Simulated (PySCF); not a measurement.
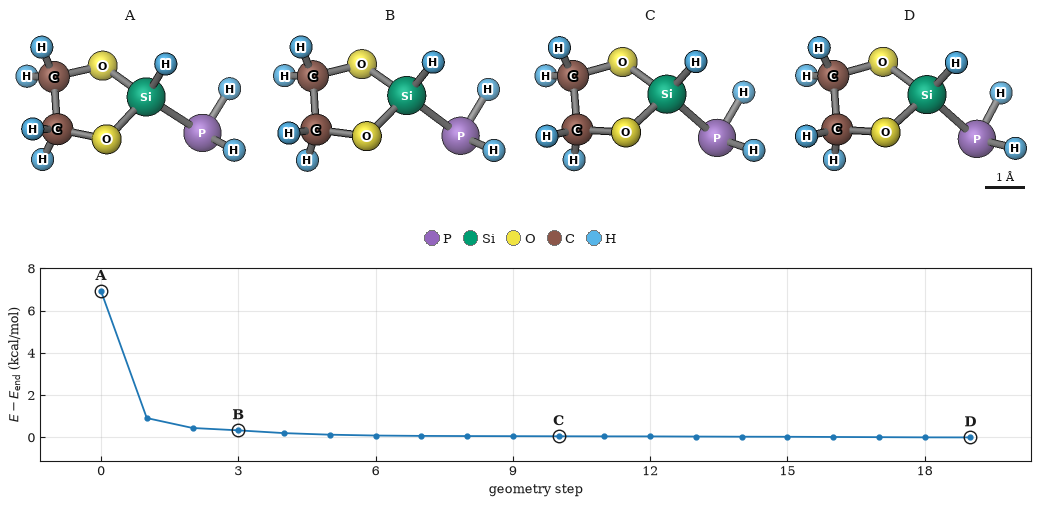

Frames of a relaxation of C$_{2}$H$_{7}$O$_{2}$PSi, marked on the history of the run. Style: ball-and-stick. Shown at a tilt.

The start comes from GFN2-xTB. Its atoms were then displaced at random by about 0.01 Å.

Level of theory: PySCF, PBE0-D3(BJ)/def2-SVP geometry optimisation, gas phase. 

Question: What happens along the run?

Answer: The largest move after the best rigid fit is that of an H atom, 0.35 Å. By element the largest moves are H 0.35 Å, O 0.31 Å, P 0.22 Å, Si 0.12 Å, C 0.04 Å. Among the contacts that change: H–P 1.362 → 1.430 Å, C–O 1.357 → 1.417 Å, O–Si 1.642 → 1.677 Å, P–Si 2.227 → 2.250 Å. Bond angles that change, for instance: P–Si–H 118.4° → 113.9°, O–Si–H 109.7° → 114.0°, Si–P–H 95.1° → 91.7°. The energy falls by 6.93 kcal/mol in 19 geometry steps. From step 0 to 3: an H atom moves most (0.21 Å), energy −6.60 kcal/mol. From step 3 to 10: an H atom moves most (0.18 Å), energy −0.28 kcal/mol. From step 10 to 19: an H atom moves most (0.08 Å), energy −0.05 kcal/mol.

| step | E − E(0), kcal/mol |
| --- | --- |
| 0 | 0.00 |
| 1 | -6.01 |
| 2 | -6.48 |
| 3 | -6.60 |
| 4 | -6.73 |
| 5 | -6.80 |
| 6 | -6.84 |
| 7 | -6.86 |
| 8 | -6.87 |
| 9 | -6.87 |
| 10 | -6.88 |
| 11 | -6.88 |
| 12 | -6.88 |
| 13 | -6.89 |
| 14 | -6.90 |
| 15 | -6.90 |
| 16 | -6.91 |
| 17 | -6.92 |
| 18 | -6.93 |
| 19 | -6.93 |

Timing: the PBE0-D3(BJ)/def2-SVP geometry optimisation behind this (13 atoms in its input) took 2 min of wall time on one thread of Arm Neoverse V2, with a peak memory of 0.49 GiB. The host was shared with other jobs, which can slow a run.
